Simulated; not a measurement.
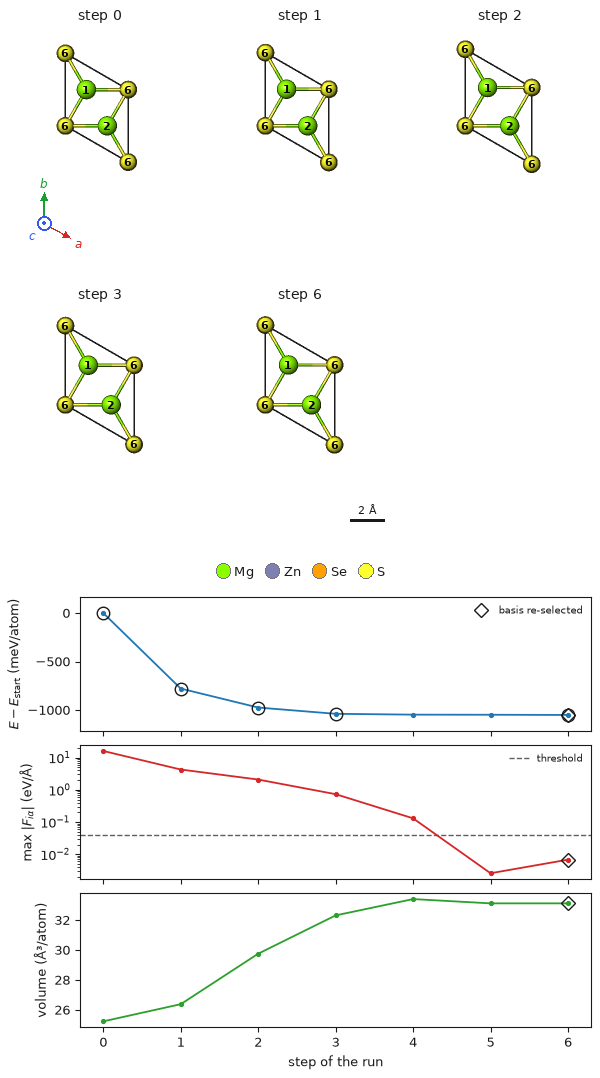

Frames of a relaxation of crystalline Mg2ZnSe2S (a generated structure, set up in P6/mmm) (coarse preliminary run), marked on the history of the run. Style: ball-and-stick. Shown: the cell of the calculation, along the c axis.

All numbers below come from DFT PBE, scalar-relativistic, plane waves, PAW. Settings: plane-wave cutoff 420 eV; k-point mesh 6 × 6 × 2; occupations gaussian; smearing width 0.1 eV; no spin polarisation; cell and atoms relaxed; force threshold 0.04 eV/Å; at most 70 steps.

Q: Describe the path.

A: The energy falls by 1050 meV per atom in 5 accepted moves (6 points after the start). The largest force component goes from 16 to 0.0068 eV/Å. The pressure goes from 26.23 to 0.13 GPa. The SCF was repeated once at an unchanged geometry on a basis and grid sized afresh for the cell, which shifted the energy by 2.0 meV per atom at most. The largest moves relative to the cell, 0.38 Å, are those of Se atoms. Mg and Zn and S stay in place. The volume changes by +31.3 %, with a = b 4.383 → 4.824 Å (+10.1 %), c 9.101 → 9.859 Å (+8.3 %). Near-neighbour distances that change, for instance: Se–Zn 1.790 → 2.320 Å, Mg–Mg 2.530 → 2.785 Å, Mg–S 2.530 → 2.785 Å, S–Se 2.761 → 2.609 Å. The space group stays P6/mmm (No. 191). From step 0 to 1: Se atoms move most (0.20 Å), volume +4.5 %, energy −779 meV per atom. From step 1 to 2: Se atoms move most (0.05 Å), volume +12.8 %, energy −196 meV per atom. From step 2 to 3: Se atoms move most (0.06 Å), volume +8.6 %, energy −64.6 meV per atom. From step 3 to 6: Se atoms move most (0.06 Å), volume +2.5 %, energy −11.7 meV per atom.

| step | E − E(0), meV/atom | largest force component, eV/Å | pressure, GPa | volume, Å³/atom | note |
| --- | --- | --- | --- | --- | --- |
| 0 | 0.00 | 16.0371 | 26.23 | 25.231 |  |
| 1 | -778.51 | 4.2624 | 11.57 | 26.378 |  |
| 2 | -974.06 | 2.0811 | 4.57 | 29.754 |  |
| 3 | -1038.67 | 0.7313 | 1.19 | 32.315 |  |
| 4 | -1047.34 | 0.1301 | -0.38 | 33.406 |  |
| 5 | -1048.41 | 0.0026 | 0.03 | 33.120 |  |
| 6 | -1050.40 | 0.0068 | 0.13 | 33.120 | same geometry, new basis |

The PBE cell relaxation behind this (6 atoms in its input) took 1.7 min (wall time) on one thread of Intel Xeon at 2.5 GHz (Skylake/Cascade Lake), with a peak memory of 0.53 GiB. The command was `dft run input.yaml --threads 1 --pin off --max-ram 2560MiB --backend cpu --events-out ev --progress --plain --runs-dir out`. The host was shared, and the program was a development build.
